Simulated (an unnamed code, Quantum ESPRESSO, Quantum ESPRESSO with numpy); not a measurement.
# Quantum ESPRESSO and the unnamed code on the carriers of NaMgBr3 (invented, perovskite type), part 3 of 5

How far can the band-edge numbers of NaMgBr3 (invented, perovskite type) be trusted? Compute them twice, with different programs.

Quantum ESPRESSO 7.5 and the unnamed code; DFT PBE, scalar-relativistic, plane waves, GBRV ultrasoft pseudopotentials (the session's first sound run).

So far. Step 2 (Ground state, Quantum ESPRESSO): At this level the gap is 2.74 eV on the k-mesh of the self-consistent run, which can miss the band edges.

## 4. Effective masses, Quantum ESPRESSO

The curvature is taken from levels at small steps around each extremum, in 13 directions and at two step lengths.

Input file bands.in:

```
&control
  verbosity = 'high'
   calculation = 'bands'
   prefix = 'x'
   outdir = './tmp'
   pseudo_dir = './pseudo'
/
&system
  nbnd = 31
   ibrav = 0
   nat = 5
   ntyp = 3
   ecutwfc = 45.0
   ecutrho = 270.0
   occupations = 'fixed'
/
&electrons
  diago_full_acc = .true.
  diago_thr_init = 1.0d-9
   conv_thr = 1.0d-12
   mixing_beta = 0.7
   electron_maxstep = 100
/
ATOMIC_SPECIES
 Na     22.9898  Na.upf
 Mg     24.3050  Mg.upf
 Br     79.9040  Br.upf
CELL_PARAMETERS angstrom
     5.311130960    0.000000000    0.000000000
     0.000000000    5.311130960    0.000000000
     0.000000000    0.000000000    5.311130960
ATOMIC_POSITIONS crystal
 Na     0.000000000   0.000000000   0.000000000
 Mg     0.500000000   0.500000000   0.500000000
 Br     0.500000000   0.500000000   0.000000000
 Br     0.500000000   0.000000000   0.500000000
 Br     0.000000000   0.500000000   0.500000000
K_POINTS crystal
 159
   0.000000000  0.000000000  0.000000000 1
   0.006762342  0.000000000  0.000000000 1
   0.000000000  0.006762342  0.000000000 1
   0.000000000  0.000000000  0.006762342 1
   0.004781698  0.004781698  0.000000000 1
   0.004781698 -0.004781698  0.000000000 1
   0.004781698  0.000000000  0.004781698 1
   0.004781698  0.000000000 -0.004781698 1
      [... 151 more points cut here ...]
```

Launch:

```console
$ OMP_NUM_THREADS=1 mpirun -n 4 pw.x -nk 4 -in bands.in > bands.out
```

Log:

```text
[banner, memory and clock lines left out]
Program PWSCF v.7.5

     Atomic positions and unit cell read from directory:
     ./tmp/x.save/

     Message from routine setup:
     using ibrav=0 with symmetry is DISCOURAGED, use correct ibrav instead

     G-vector sticks info

     bravais-lattice index     =            0
     lattice parameter (alat)  =      10.0366  a.u.
     unit-cell volume          =    1011.0151 (a.u.)^3
     number of atoms/cell      =            5
     number of atomic types    =            3
     number of electrons       =        40.00
     number of Kohn-Sham states=           31
     kinetic-energy cutoff     =      45.0000  Ry
     charge density cutoff     =     270.0000  Ry
     Exchange-correlation=  SLA  PW   PBX  PBC
                           (   1   4   3   4   0   0   0)

     celldm(1)=  10.036583  celldm(2)=   0.000000  celldm(3)=   0.000000
     celldm(4)=   0.000000  celldm(5)=   0.000000  celldm(6)=   0.000000

     crystal axes: (cart. coord. in units of alat)
               a(1) = (   1.000000   0.000000   0.000000 )
               a(2) = (   0.000000   1.000000   0.000000 )
               a(3) = (   0.000000   0.000000   1.000000 )

     reciprocal axes: (cart. coord. in units 2 pi/alat)
               b(1) = (  1.000000  0.000000  0.000000 )
               b(2) = (  0.000000  1.000000  0.000000 )
               b(3) = (  0.000000  0.000000  1.000000 )

     PseudoPot. # 1 for Na read from file:
     ./pseudo/Na.upf
     Pseudo is Ultrasoft, Zval =  9.0
     Using radial grid of  819 points,  5 beta functions with:
                l(1) =   0
                l(2) =   0
                l(3) =   1
                l(4) =   1
                l(5) =   2
     Q(r) pseudized with  8 coefficients,  rinner =    1.250   1.250   1.250
                                                       1.250   1.250

     PseudoPot. # 2 for Mg read from file:
     ./pseudo/Mg.upf
     Pseudo is Ultrasoft, Zval = 10.0
     Using radial grid of  821 points,  7 beta functions with:
                l(1) =   0
                l(2) =   0
                l(3) =   0
                l(4) =   1
                l(5) =   1
                l(6) =   2
                l(7) =   2
     Q(r) pseudized with  8 coefficients,  rinner =    1.200   1.200   1.200
                                                       1.200   1.200

     PseudoPot. # 3 for Br read from file:
     ./pseudo/Br.upf
     Pseudo is Ultrasoft + core correction, Zval =  7.0
     Using radial grid of  879 points,  6 beta functions with:
                l(1) =   0
                l(2) =   0
                l(3) =   1
                l(4) =   1
                l(5) =   2
                l(6) =   2
     Q(r) pseudized with  8 coefficients,  rinner =    1.100   1.100   1.100
                                                       1.100   1.100

     atomic species   valence    mass     pseudopotential
     Na                9.00    22.98980     Na( 1.00)
     Mg               10.00    24.30500     Mg( 1.00)
     Br                7.00    79.90400     Br( 1.00)

     48 Sym. Ops., with inversion, found

   Cartesian axes

     site n.     atom                  positions (alat units)
         1        Na     tau(   1) = (   0.0000000   0.0000000   0.0000000  )
         2        Mg     tau(   2) = (   0.5000000   0.5000000   0.5000000  )
         3        Br     tau(   3) = (   0.5000000   0.5000000   0.0000000  )
         4        Br     tau(   4) = (   0.5000000   0.0000000   0.5000000  )
         5        Br     tau(   5) = (   0.0000000   0.5000000   0.5000000  )

   Crystallographic axes

     site n.     atom                  positions (cryst. coord.)
         1        Na     tau(   1) = (  0.0000000  0.0000000  0.0000000  )
         2        Mg     tau(   2) = (  0.5000000  0.5000000  0.5000000  )
         3        Br     tau(   3) = (  0.5000000  0.5000000  0.0000000  )
         4        Br     tau(   4) = (  0.5000000  0.0000000  0.5000000  )
         5        Br     tau(   5) = (  0.0000000  0.5000000  0.5000000  )

     number of k points=   159
                       cart. coord. in units 2pi/alat
        k(    1) = (   0.0000000   0.0000000   0.0000000), wk =   0.0125786
        k(    2) = (   0.0067623   0.0000000   0.0000000), wk =   0.0125786
        k(    3) = (   0.0000000   0.0067623   0.0000000), wk =   0.0125786
        k(    4) = (   0.0000000   0.0000000   0.0067623), wk =   0.0125786
        k(    5) = (   0.0047817   0.0047817   0.0000000), wk =   0.0125786
        k(    6) = (   0.0047817  -0.0047817   0.0000000), wk =   0.0125786
        [...]

                       cryst. coord.
        k(    1) = (   0.0000000   0.0000000   0.0000000), wk =   0.0125786
        k(    2) = (   0.0067623   0.0000000   0.0000000), wk =   0.0125786
        k(    3) = (   0.0000000   0.0067623   0.0000000), wk =   0.0125786
        k(    4) = (   0.0000000   0.0000000   0.0067623), wk =   0.0125786
        k(    5) = (   0.0047817   0.0047817   0.0000000), wk =   0.0125786
        k(    6) = (   0.0047817  -0.0047817   0.0000000), wk =   0.0125786
        [...]

     Dense  grid:    75445 G-vectors     FFT dimensions: (  54,  54,  54)

     Smooth grid:    41347 G-vectors     FFT dimensions: (  45,  45,  45)

     The potential is recalculated from file :
     ./tmp/x.save/charge-density

     Starting wfcs are   22 randomized atomic wfcs +    9 random wfcs

     Band Structure Calculation
     Davidson diagonalization with overlap

     Computing kpt #:     1  of    40 on this pool

     Computing kpt #:     2  of    40 on this pool

     Computing kpt #:     3  of    40 on this pool

     Computing kpt #:     4  of    40 on this pool

     Computing kpt #:     5  of    40 on this pool

     Computing kpt #:     6  of    40 on this pool
     c_bands:  1 eigenvalues not converged

     Computing kpt #:     7  of    40 on this pool

     Computing kpt #:     8  of    40 on this pool
     c_bands:  1 eigenvalues not converged

     Computing kpt #:     9  of    40 on this pool
     c_bands:  1 eigenvalues not converged

     Computing kpt #:    10  of    40 on this pool
     c_bands:  1 eigenvalues not converged

     Computing kpt #:    11  of    40 on this pool

     Computing kpt #:    12  of    40 on this pool

     Computing kpt #:    13  of    40 on this pool

     Computing kpt #:    14  of    40 on this pool

     Computing kpt #:    15  of    40 on this pool

     Computing kpt #:    16  of    40 on this pool

[...]
c_bands:  1 eigenvalues not converged

[...]
c_bands:  1 eigenvalues not converged

[...]
c_bands:  1 eigenvalues not converged

[...]
Computing kpt #:    33  of    40 on this pool

     Computing kpt #:    34  of    40 on this pool

     Computing kpt #:    35  of    40 on this pool

     Computing kpt #:    36  of    40 on this pool

     Computing kpt #:    37  of    40 on this pool

     Computing kpt #:    38  of    40 on this pool

     Computing kpt #:    39  of    40 on this pool

     Computing kpt #:    40  of    40 on this pool

     ethr =  1.00E-09,  avg # of iterations = 67.9

     End of band structure calculation

          k = 0.0000 0.0000 0.0000 (  5137 PWs)   bands (ev):

   -73.1657 -49.7445 -39.9291 -39.9291 -39.9291 -21.6438 -21.6438 -21.6438
   -11.9337 -11.1797 -11.1797  -1.2288  -1.2288  -1.2288   1.0765   1.0765
     1.0765   1.3437   1.3437   1.3437   4.6162   5.0798   8.9198   8.9198
     8.9198   8.9254   8.9254  11.3746  11.3746  11.3746  13.5030

          k = 0.0068 0.0000 0.0000 (  5137 PWs)   bands (ev):

   -73.1657 -49.7445 -39.9291 -39.9291 -39.9291 -21.6438 -21.6438 -21.6438
   -11.9336 -11.1798 -11.1797  -1.2287  -1.2287  -1.2287   1.0763   1.0763
     1.0764   1.3430   1.3436   1.3436   4.6172   5.0803   8.9199   8.9202
     8.9202   8.9253   8.9260  11.3741  11.3742  11.3742  13.5017

          k = 0.0000 0.0068 0.0000 (  5137 PWs)   bands (ev):

   -73.1657 -49.7445 -39.9291 -39.9291 -39.9291 -21.6438 -21.6438 -21.6438
   -11.9336 -11.1798 -11.1797  -1.2287  -1.2287  -1.2287   1.0763   1.0763
     1.0764   1.3430   1.3436   1.3436   4.6172   5.0803   8.9199   8.9202
     8.9202   8.9253   8.9260  11.3741  11.3742  11.3742  13.5017

          k = 0.0000 0.0000 0.0068 (  5137 PWs)   bands (ev):

   -73.1657 -49.7445 -39.9291 -39.9291 -39.9291 -21.6438 -21.6438 -21.6438
   -11.9336 -11.1798 -11.1797  -1.2287  -1.2287  -1.2287   1.0763   1.0763
     1.0764   1.3430   1.3436   1.3436   4.6172   5.0803   8.9199   8.9202
     8.9202   8.9253   8.9260  11.3741  11.3742  11.3742  13.5017

     [... levels at further points cut ...]
          k = 0.0146-0.0146-0.0146 (  5155 PWs)   bands (ev):

   -73.1657 -49.7445 -39.9291 -39.9291 -39.9291 -21.6438 -21.6438 -21.6438
   -11.9327 -11.1802 -11.1802  -1.2317  -1.2253  -1.2253   1.0734   1.0734
     1.0779   1.3323   1.3428   1.3428   4.6292   5.0870   8.9219   8.9253
     8.9253   8.9295   8.9295  11.3541  11.3763  11.3763  13.4966

     XML data file, pseudopotentials, collected wavefunctions
```

This step gave:

```
gap                             : 2.744 eV
least direct gap at the extrema : 3.272 eV
```

Principal masses from central differences at 0.008 and 0.03 1/Å; none where several bands meet, where no mass tensor could be fitted or where the gap at the point is too small for a parabola; 0.04 and 0.08 1/Å away from Γ, extrapolated to zero step, since the plane-wave count jumps with k. Band extrema:

```csv
band,point,k1,k2,k3,valleys in the zone,degeneracy,E - E_VBM (eV),direct gap there (eV),m1 (m_e),m2 (m_e),m3 (m_e),DOS mass of one valley (m_e),conductivity mass (m_e),non-parabolicity (1/eV)
conduction,Γ,0,0,0,1,1,2.744,3.272,0.264,0.264,0.264,0.264,0.264,-
valence,R,-0.5,-0.5,-0.5,1,3,0,3.886,-,-,-,-,-,-
valence,Γ,0,0,0,1,3,-0.5283,3.272,-,-,-,-,-,-
```

Cartesian directions of the cell. Directional masses, by row:

| band | point | branch from the edge | offset from the edge (eV) | m along 100 (m_e) | m along 010 (m_e) | m along 001 (m_e) | m along 110 (m_e) | m along 101 (m_e) | m along 011 (m_e) | m along 111 (m_e) |
| --- | --- | --- | --- | --- | --- | --- | --- | --- | --- | --- |
| conduction | Γ | 1 | 0 | 0.264 | 0.264 | 0.264 | 0.264 | 0.264 | 0.264 | 0.264 |
| valence | R | 1 | 0 | 45.3 | 45.3 | 45.3 | 2.29 | 2.29 | 2.29 | 1.74 |
| valence | R | 2 | 0 | 0.723 | 0.723 | 0.723 | 1.03 | 1.03 | 1.03 | 0.903 |
| valence | R | 3 | 0 | 0.723 | 0.723 | 0.723 | 0.723 | 0.723 | 0.723 | 0.903 |
| valence | Γ | 1 | 0 | 1.92 | 1.92 | 1.92 | 7.38 | 7.38 | 7.38 | 3.85 |
| valence | Γ | 2 | 0 | 1.92 | 1.92 | 1.92 | 1.91 | 1.91 | 1.91 | 3.85 |
| valence | Γ | 3 | 0 | 0.353 | 0.353 | 0.353 | 0.31 | 0.31 | 0.31 | 0.298 |

The refined gap is 2.744 eV, within a few meV of the value on the ground-state mesh. The valence top is threefold here, which spin–orbit coupling would split.

## 5. Transport from the interpolated bands, Quantum ESPRESSO

The bands are interpolated by star functions and summed on a fine mesh. With rigid bands and one relaxation time τ, the Seebeck coefficient is free of τ and the conductivities scale with it.

This step: DFT PBE, scalar-relativistic, plane waves, GBRV ultrasoft pseudopotentials (Quantum ESPRESSO with numpy post-processing).

Numbers from this step:

```
hole density-of-states mass at 300 K     : 6.43 m_e, all valleys
electron density-of-states mass at 300 K : 0.264 m_e, all valleys; rough where light
gap used                                 : 2.744 eV
```

Mean of the diagonal. Table of Seebeck coefficient by n-type doping:

```
n-type doping (cm^-3)  300 K (μV/K)  600 K (μV/K)  900 K (μV/K)
               1.0e17          -518          -612          -670
               1.0e18          -322          -415          -472
               3.0e18          -233          -322          -378
               1.0e19          -144          -224          -278
               3.0e19         -81.1          -144          -193
               1.0e20         -39.2         -78.9          -118
               3.0e20         -27.9         -54.9         -81.9
               1.0e21         -18.6         -36.4         -53.8
```

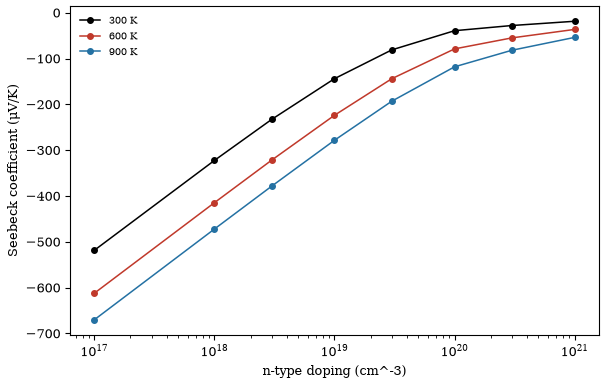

Seebeck coefficient, plotted against n-type doping.

Mean of the diagonal. The Seebeck coefficient by p-type doping:

```csv
p-type doping (cm^-3),300 K (μV/K),600 K (μV/K),900 K (μV/K)
1.0e17,903,967,1005
1.0e18,704,769,807
3.0e18,610,674,712
1.0e19,506,570,608
3.0e19,412,476,514
1.0e20,308,372,410
3.0e20,215,278,316
1.0e21,118,177,214
```

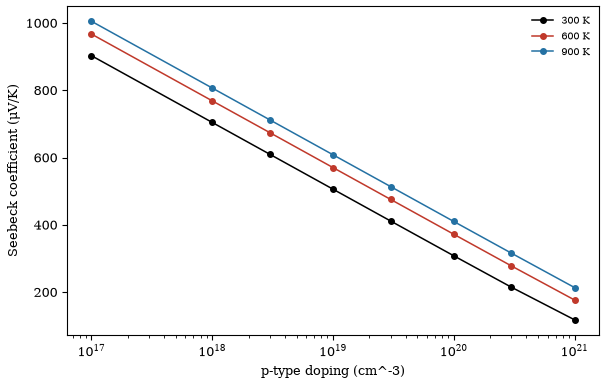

Seebeck coefficient against p-type doping.

Settings: bands on 10×10×10 points, 416 star functions (5 a point), sums on 70×70×70; no shift of the gap.

## 6. Deformation potentials, Quantum ESPRESSO

Levels of different cells share no zero. Differences between bands need none; single edges are taken against the potential at the nuclei and a deep semicore band.

Numbers from this step:

```
bulk modulus                            : 25.9 GPa
conduction volume potential             : -1.541 eV, from the deepest semicore band
valence volume potential                : 2.342 eV, from the deepest semicore band
C11                                     : 46.7 GPa
C12                                     : 15.6 GPa
C44                                     : 11.6 GPa
effective acoustic potentials           : 1.54 eV, electrons, as the scattering model takes them: the volume part, with a shear part where a uniaxial potential or b and d were obtained; below cubic symmetry the r.m.s. over the strain directions that were run, each counted once
volume deformation potential of the gap : -3.883 eV, dE_gap/dlnV
pressure coefficient of the gap         : 149.7 meV/GPa
```

Central differences at +-0.01; hydro per unit volume strain; trig: xy = yz = xz; mean over a degenerate set; potential at the nuclei: smooth potential under a Gaussian of 0.2 Å, mean over atoms; neither reference gives absolute potentials. Deformation, by row:

| strain | band | point | kx (Å⁻¹) | ky (Å⁻¹) | kz (Å⁻¹) | dE/d(strain), from the electrostatic potential at the nuclei (eV) | the same from the deepest semicore band (eV) | lowest branch less the mean (eV) | highest branch less the mean (eV) |
| --- | --- | --- | --- | --- | --- | --- | --- | --- | --- |
| hydro | conduction | Γ | 0 | 0 | 0 | -3.914 | -1.541 | - | - |
| hydro | valence | R | -0.592 | -0.592 | -0.592 | -0.031 | 2.342 | 0 | 0 |
| zz | conduction | Γ | 0 | 0 | 0 | -3.935 | -1.563 | - | - |
| zz | valence | R | -0.592 | -0.592 | -0.592 | -0.027 | 2.344 | -0.833 | 1.666 |
| trig | conduction | Γ | 0 | 0 | 0 | 0.004 | 0.006 | - | - |
| trig | valence | R | -0.592 | -0.592 | -0.592 | -0.002 | 0 | -1.124 | 0.562 |

One per cent more volume, by uniform scaling, moves the gap of 2.74 eV by -39 meV.

(Part 3 of 5 ends here.)

[Launcher and loader lines and one remark on files are left out of these logs.]

[Logs are printed without paths, hosts, clocks, repeated set-up lines and the standing remarks that a program may print on its own settings, such as how far it seeks lower states.]

[Hosts, paths, dates, database ids (printed as entryN), source tags and the programs' standing remarks are cut or masked in the printed files.]
